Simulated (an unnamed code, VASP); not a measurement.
**PbO in two plane-wave programs**

Aim: how closely do two programs agree when they are given the same cell, functional and k mesh? The cell is generated by rule, not measured, and may not be a known phase. The cell is taken from a series of runs on this material, whose earlier steps may have relaxed or scaled it; both programs get it as it stands.

Method: plane waves, with VASP 6.6.1 beside it; zone-centre phonons at LDA, in the unnamed code.

The structure was built from a prototype and need not be the compound's stable phase.

## (1) The starting structure

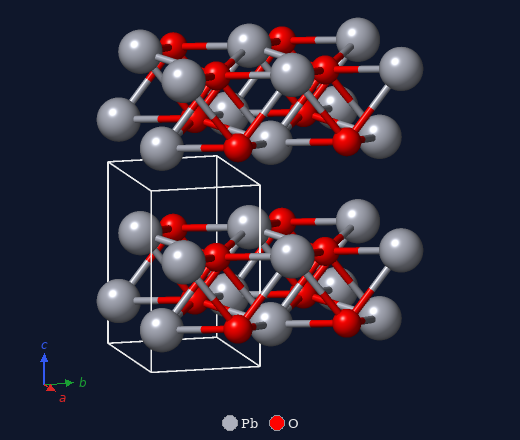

The cell as given, slightly off an axis (lead light grey, oxygen red). 2×2×2 cells are drawn. Some periodic images of atoms are drawn too.

## (2) VASP: zone-centre phonons, LDA

Second derivatives magnify differences that forces hide, and they need a tight electronic threshold.

Lines of VASP's logs that name or quote its potential files are left out.

INCAR

```
SYSTEM = PbO
PREC = Accurate
ENCUT = 600
EDIFF = 1E-08
NELM = 120
ISMEAR = 0
SIGMA = 0.01
LREAL = .FALSE.
ALGO = Normal
GGA = CA
NBANDS = 26
LORBIT = 11
LWAVE = .FALSE.
LCHARG = .FALSE.
ISIF = 2
IBRION = 8
LASPH = .TRUE.
GGA_COMPAT = .FALSE.
KPAR = 2
```

POSCAR

```
PbO
1.0
    4.2556559828      0.0000000000      0.0000000000
    0.0000000000      3.0571697642      0.0000000000
    0.0000000000      0.0000000000      4.9967108444
Pb O
2 2
Direct
    0.2500000000      0.0000000000      0.2727927826
    0.7500000000      0.0000000000      0.7272072174
    0.2500000000      0.5000000000      0.6579889628
    0.7500000000      0.5000000000      0.3420110372
```

KPOINTS

```
Automatic mesh
0
Gamma
10 14 8
0 0 0
```

The projector-augmented-wave data sets are Pb_d and O (LDA family, release 64).

Started as:

```
$ mpirun -np 2 vasp_std
```

Numbers of over 12 decimals in the logs are rounded to 6 here.

What it wrote:

```text
[banner, memory and clock lines left out]
running    2 mpi-ranks, on    1 nodes
 distrk:  each k-point on    1 cores,    2 groups
 distr:  one band on    1 cores,    1 groups

 POSCAR found type information on POSCAR PbO
 POSCAR found :  2 types and       4 ions
 LDA part: xc-table for (Slater(with rela. corr.)+CA(PZ))
 , standard interpolation
 POSCAR, INCAR and KPOINTS ok, starting setup
 FFT: planning ... GRIDC
 FFT: planning ... GRID_SOFT
 FFT: planning ... GRID
 WAVECAR not read
 entering main loop
       N       E                     dE             d eps       ncg     rms          rms(c)
DAV:   1     0.498809333811E+03    0.49881E+03   -0.22418E+04 12496   0.215E+03
DAV:   2     0.382920041973E+02   -0.46052E+03   -0.44731E+03 12976   0.517E+02
DAV:   3    -0.241356719087E+02   -0.62428E+02   -0.60513E+02 15872   0.203E+02
DAV:   4    -0.268909261539E+02   -0.27553E+01   -0.27443E+01 14928   0.435E+01
DAV:   5    -0.269635385301E+02   -0.72612E-01   -0.72585E-01 15052   0.743E+00    0.115E+01
DAV:   6    -0.232619148277E+02    0.37016E+01   -0.28007E+01 19238   0.404E+01    0.648E+00
DAV:   7    -0.227909639373E+02    0.47095E+00   -0.37178E+00 17248   0.148E+01    0.221E+00
DAV:   8    -0.227391150590E+02    0.51849E-01   -0.75531E-01 13988   0.604E+00    0.100E+00
DAV:   9    -0.227277632122E+02    0.11352E-01   -0.53027E-02 16668   0.154E+00    0.236E-01
DAV:  10    -0.227277732559E+02   -0.10044E-04   -0.57742E-03 17440   0.755E-01    0.108E-01
DAV:  11    -0.227276131561E+02    0.16010E-03   -0.80109E-04 15516   0.236E-01    0.224E-02
DAV:  12    -0.227276117373E+02    0.14188E-05   -0.25823E-05 16520   0.427E-02    0.526E-03
DAV:  13    -0.227276111622E+02    0.57512E-06   -0.63596E-06 19770   0.254E-02    0.345E-03
DAV:  14    -0.227276110365E+02    0.12572E-06   -0.10954E-06 19240   0.911E-03    0.546E-04
DAV:  15    -0.227276110408E+02   -0.43856E-08   -0.12235E-07 17462   0.319E-03    0.310E-04
DAV:  16    -0.227276110385E+02    0.23010E-08   -0.13878E-08  6586   0.185E-03
   1 F= -.22727611E+02 E0= -.22727611E+02  d E =-.209268E-20
 Linear response reoptimize wavefunctions to high precision
DAV:   1    -0.227276110389E+02   -0.40927E-09   -0.44440E-09  8292   0.694E-04
DAV:   2    -0.227276110391E+02   -0.12005E-09   -0.11463E-09  6512   0.362E-04
DAV:   3    -0.227276110391E+02   -0.45475E-11   -0.42010E-10  6492   0.208E-04
 Linear response DOF=           6
 Linear response progress:
  Degree of freedom:   1/  6
       N       E                     dE             d eps       ncg     rms          rms(c)
RMM:   1    -0.338966014091E+00   -0.33897E+00   -0.11613E-01 24559   0.518E+00
RMM:   2    -0.341349524459E+00   -0.23835E-02   -0.20925E-02 27126   0.116E+00    0.468E-02
RMM:   3    -0.341335831313E+00    0.13693E-04   -0.24354E-03 29522   0.391E-01    0.258E-02
RMM:   4    -0.340955033836E+00    0.38080E-03   -0.15466E-04 29219   0.139E-01    0.696E-03
RMM:   5    -0.341004262563E+00   -0.49229E-04    0.11644E-05 30022   0.518E-02    0.482E-03
RMM:   6    -0.341007351699E+00   -0.30891E-05   -0.14210E-05 30059   0.218E-02    0.124E-03
RMM:   7    -0.341006543023E+00    0.80868E-06    0.16979E-06 29877   0.751E-03    0.764E-04
RMM:   8    -0.341008608383E+00   -0.20654E-05   -0.48794E-06 29908   0.313E-03    0.277E-04
RMM:   9    -0.341009269668E+00   -0.66129E-06    0.18911E-06 30065   0.142E-03    0.882E-05
RMM:  10    -0.341010136954E+00   -0.86729E-06   -0.31244E-07 30525   0.748E-04    0.206E-05
RMM:  11    -0.341010134706E+00    0.22480E-08   -0.10541E-07 30906   0.435E-04    0.592E-06
RMM:  12    -0.341010172346E+00   -0.37640E-07   -0.23758E-07 31335   0.254E-04    0.302E-06
RMM:  13    -0.341010169854E+00    0.24924E-08   -0.13843E-07 31652   0.158E-04    0.166E-06
RMM:  14    -0.341010172151E+00   -0.22979E-08   -0.10741E-07 31930   0.110E-04    0.618E-07
RMM:  15    -0.341010173991E+00   -0.18391E-08   -0.53337E-08 32069   0.835E-05    0.238E-07
 first order change of Fermi-energy  -0.48519E-05
 force on displaced ion       1 direction 1 :  -2.327   0.000  -0.000
 Linear response progress:
  Degree of freedom:   2/  6
       N       E                     dE             d eps       ncg     rms          rms(c)
RMM:   1    -0.314836337085E+00   -0.31484E+00   -0.12176E-01 25538   0.496E+00
RMM:   2    -0.317806220002E+00   -0.29699E-02   -0.19442E-02 27714   0.111E+00    0.495E-02
RMM:   3    -0.317646647678E+00    0.15957E-03   -0.20310E-03 31356   0.349E-01    0.274E-02
RMM:   4    -0.317169217545E+00    0.47743E-03   -0.22539E-04 30232   0.121E-01    0.520E-03
RMM:   5    -0.317192177219E+00   -0.22960E-04   -0.30171E-05 31145   0.415E-02    0.345E-03
RMM:   6    -0.317187082248E+00    0.50950E-05   -0.69489E-06 31286   0.184E-02    0.934E-04
RMM:   7    -0.317192193063E+00   -0.51108E-05   -0.12707E-06 31211   0.665E-03    0.599E-04
RMM:   8    -0.317193871287E+00   -0.16782E-05   -0.23356E-07 30917   0.252E-03    0.136E-04
RMM:   9    -0.317193777811E+00    0.93476E-07   -0.87822E-08 31340   0.110E-03    0.444E-05
RMM:  10    -0.317193655532E+00    0.12228E-06   -0.63847E-08 31653   0.558E-04    0.226E-05
RMM:  11    -0.317193665873E+00   -0.10341E-07   -0.35687E-08 32068   0.318E-04    0.905E-06
RMM:  12    -0.317193628929E+00    0.36944E-07   -0.24494E-08 32638   0.196E-04    0.245E-06
[...]
Degree of freedom:   3/  6
       N       E                     dE             d eps       ncg     rms          rms(c)
RMM:   1    -0.346797213465E+00   -0.34680E+00   -0.11075E-01 17589   0.523E+00
RMM:   2    -0.349409801372E+00   -0.26126E-02   -0.22668E-02 19544   0.117E+00    0.680E-02
RMM:   3    -0.349225418949E+00    0.18438E-03   -0.26018E-03 21167   0.414E-01    0.433E-02
RMM:   4    -0.349009072490E+00    0.21635E-03   -0.30766E-04 21581   0.156E-01    0.239E-02
RMM:   5    -0.348858324150E+00    0.15075E-03   -0.49984E-05 21531   0.695E-02    0.799E-03
RMM:   6    -0.348862774761E+00   -0.44506E-05   -0.16536E-05 21516   0.285E-02    0.347E-03
RMM:   7    -0.348872778406E+00   -0.10004E-04   -0.65631E-06 21591   0.112E-02    0.148E-03
RMM:   8    -0.348877178390E+00   -0.44000E-05   -0.64790E-06 21755   0.442E-03    0.795E-04
RMM:   9    -0.348881814135E+00   -0.46357E-05   -0.18260E-06 19107   0.236E-03    0.137E-04
RMM:  10    -0.348883008452E+00   -0.11943E-05   -0.10564E-06 22087   0.115E-03    0.586E-05
RMM:  11    -0.348883522300E+00   -0.51385E-06   -0.20761E-06 20981   0.573E-04    0.294E-05
RMM:  12    -0.348883495302E+00    0.26998E-07   -0.10892E-06 19970   0.343E-04    0.107E-05
RMM:  13    -0.348883526681E+00   -0.31380E-07   -0.45164E-07 22715   0.207E-04    0.370E-06
RMM:  14    -0.348883554543E+00   -0.27862E-07   -0.25818E-07 22785   0.124E-04    0.126E-06
RMM:  15    -0.348883530866E+00    0.23677E-07   -0.11239E-07 23485   0.907E-05    0.906E-07
RMM:  16    -0.348883542813E+00   -0.11947E-07   -0.13654E-07 20383   0.752E-05    0.682E-07
RMM:  17    -0.348883531484E+00    0.11329E-07   -0.79555E-08 21529   0.666E-05    0.209E-07
RMM:  18    -0.348883528297E+00    0.31877E-08   -0.45488E-08 20692   0.622E-05    0.722E-08
 first order change of Fermi-energy  -0.63641E+00
 force on displaced ion       1 direction 3 :   0.000   0.000  -8.162
 Linear response progress:
  Degree of freedom:   4/  6
       N       E                     dE             d eps       ncg     rms          rms(c)
RMM:   1    -0.372986234064E+00   -0.37299E+00    0.26801E-01 35427   0.296E+00
RMM:   2    -0.363948949727E+00    0.90373E-02   -0.17974E-02 26760   0.985E-01    0.934E-02
RMM:   3    -0.364870458283E+00   -0.92151E-03   -0.23803E-03 28716   0.312E-01    0.536E-02
RMM:   4    -0.365944034628E+00   -0.10736E-02   -0.44047E-04 27848   0.130E-01    0.114E-02
RMM:   5    -0.365925890653E+00    0.18144E-04   -0.45220E-05 30825   0.495E-02    0.365E-03
RMM:   6    -0.365926890957E+00   -0.10003E-05   -0.62694E-06 30609   0.157E-02    0.167E-03
RMM:   7    -0.365927238777E+00   -0.34782E-06   -0.10448E-06 31792   0.596E-03    0.937E-04
RMM:   8    -0.365929913814E+00   -0.26750E-05   -0.26586E-07 30970   0.252E-03    0.189E-04
RMM:   9    -0.365929812137E+00    0.10168E-06   -0.33870E-08 31651   0.942E-04    0.873E-05
RMM:  10    -0.365929933830E+00   -0.12169E-06    0.20211E-08 32003   0.359E-04    0.330E-05
RMM:  11    -0.365930005511E+00   -0.71681E-07   -0.20335E-08 32494   0.163E-04    0.895E-06
RMM:  12    -0.365930027585E+00   -0.22074E-07   -0.19794E-08 32279   0.824E-05    0.289E-06
RMM:  13    -0.365930003063E+00    0.24522E-07   -0.24073E-08 31768   0.520E-05    0.529E-07
RMM:  14    -0.365930005249E+00   -0.21859E-08   -0.31062E-08 25667   0.405E-05    0.220E-07
 first order change of Fermi-energy  -0.56679E-03
 force on displaced ion       3 direction 1 :  -2.616   0.000   0.003
 Linear response progress:
  Degree of freedom:   5/  6
       N       E                     dE             d eps       ncg     rms          rms(c)
RMM:   1    -0.358519702018E+00   -0.35852E+00    0.27970E-01 38185   0.300E+00
RMM:   2    -0.351199658164E+00    0.73200E-02   -0.15988E-02 27134   0.878E-01    0.963E-02
RMM:   3    -0.352304013952E+00   -0.11044E-02   -0.22665E-03 30327   0.287E-01    0.555E-02
RMM:   4    -0.353589830937E+00   -0.12858E-02   -0.42774E-04 27447   0.130E-01    0.117E-02
RMM:   5    -0.353456309857E+00    0.13352E-03   -0.51534E-05 31307   0.535E-02    0.394E-03
RMM:   6    -0.353458772936E+00   -0.24631E-05   -0.71253E-06 31504   0.178E-02    0.133E-03
RMM:   7    -0.353460693477E+00   -0.19205E-05   -0.11583E-06 33383   0.650E-03    0.866E-04
RMM:   8    -0.353463765016E+00   -0.30715E-05   -0.16883E-07 31805   0.242E-03    0.127E-04
RMM:   9    -0.353463015572E+00    0.74944E-06   -0.32654E-08 33379   0.102E-03    0.533E-05
RMM:  10    -0.353463042876E+00   -0.27304E-07   -0.12412E-08 32936   0.372E-04    0.286E-05
RMM:  11    -0.353463072299E+00   -0.29423E-07   -0.16660E-08 33256   0.168E-04    0.621E-06
RMM:  12    -0.353463139356E+00   -0.67057E-07   -0.70862E-09 32848   0.805E-05    0.299E-06
RMM:  13    -0.353463114768E+00    0.24588E-07   -0.15661E-08 32063   0.505E-05    0.633E-07
RMM:  14    -0.353463129705E+00   -0.14937E-07   -0.10350E-08 26940   0.378E-05    0.213E-07
RMM:  15    -0.353463126767E+00    0.29377E-08   -0.19212E-08 20740   0.332E-05    0.598E-08
 first order change of Fermi-energy   0.43129E+00
 force on displaced ion       3 direction 2 :   0.000   1.142  -0.000
 Linear response progress:
  Degree of freedom:   6/  6
       N       E                     dE             d eps       ncg     rms          rms(c)
RMM:   1    -0.372408326300E+00   -0.37241E+00    0.30031E-01 24966   0.307E+00
RMM:   2    -0.366084949441E+00    0.63234E-02   -0.13830E-02 18249   0.817E-01    0.929E-02
RMM:   3    -0.366927131778E+00   -0.84218E-03   -0.20137E-03 21039   0.315E-01    0.552E-02
RMM:   4    -0.367594538876E+00   -0.66741E-03   -0.46536E-04 21175   0.128E-01    0.316E-02
RMM:   5    -0.367939727314E+00   -0.34519E-03   -0.95190E-05 21882   0.633E-02    0.966E-03
RMM:   6    -0.367922197698E+00    0.17530E-04   -0.11123E-05 20519   0.234E-02    0.519E-03
RMM:   7    -0.367904342467E+00    0.17855E-04   -0.22421E-06 21028   0.127E-02    0.138E-03
RMM:   8    -0.367921306981E+00   -0.16965E-04   -0.53470E-07 19973   0.538E-03    0.643E-04
RMM:   9    -0.367915541790E+00    0.57652E-05    0.30393E-07 20659   0.221E-03    0.174E-04
RMM:  10    -0.367915098599E+00    0.44319E-06    0.48119E-08 22396   0.869E-04    0.559E-05
RMM:  11    -0.367915518026E+00   -0.41943E-06   -0.69752E-10 22252   0.335E-04    0.140E-05
RMM:  12    -0.367915507740E+00    0.10286E-07    0.11624E-08 22528   0.143E-04    0.512E-06
RMM:  13    -0.367915515539E+00   -0.77990E-08   -0.15497E-08 23190   0.737E-05    0.188E-06
 first order change of Fermi-energy   0.29198E+00
 force on displaced ion       3 direction 3 :   0.000   0.000  -4.198
 Linear response finished
```

[end of part 1 of 2]

[Lines on the potential files, build, host, timing and source positions are cut from VASP's logs without a mark.]

[Logs are printed without paths, hosts, clocks, repeated set-up lines and the standing remarks that a program may print on its own settings, such as how far it seeks lower states.]

[Hosts, paths, dates, database ids (printed as entryN), source tags and the programs' standing remarks are cut or masked in the printed files.]
